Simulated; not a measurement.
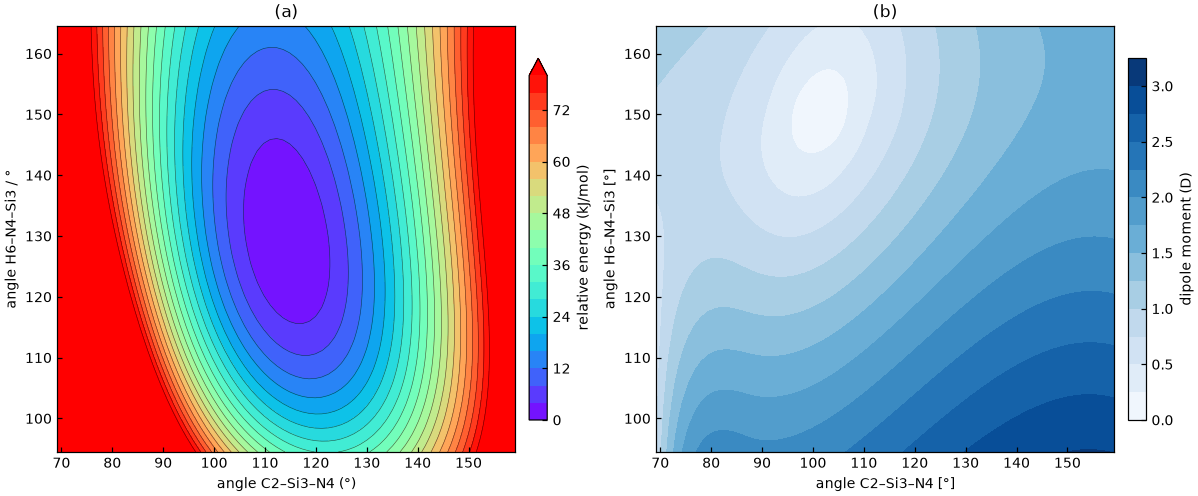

C₂H₂NSi, SMILES C#C[Si]=N, spin multiplicity 2. 
- First axis: angle C2–Si3–N4. Second axis: angle H6–N4–Si3.
- Nothing is relaxed (all other coordinates rigid).
- The grid has 15 × 15 points.
- Energies: kJ/mol, counted from the lowest grid point.
- All numbers below come from UKS PBE0-D4/def2-SVP.

Panel (a) is the energy and panel (b) the computed dipole moment on the same grid.

Drawn: filled contours, one colour for all values above the top of the scale. Between grid points the surface is interpolated.

Q: How does the dipole moment vary over the map, and what is it at the lowest grid point?

A: Leaving out the highest fifth of the energies, it runs from 0.03 D at angle C2–Si3–N4 = 101.3°, angle H6–N4–Si3 = 149.5° to 3.01 D at angle C2–Si3–N4 = 152.8°, angle H6–N4–Si3 = 94.5°. At the lowest grid point, angle C2–Si3–N4 = 114.2°, angle H6–N4–Si3 = 129.5°, it is 1.18 D.

Run time: the run behind this (6 atoms in its input) took 27 min of wall time on one thread of Arm Neoverse N1. Launch command: `dft run input.yaml --threads 1 --pin off --max-ram 2560MiB --backend cpu --events-out ev --progress --plain --runs-dir out`. The host was shared, and the program was a development build.
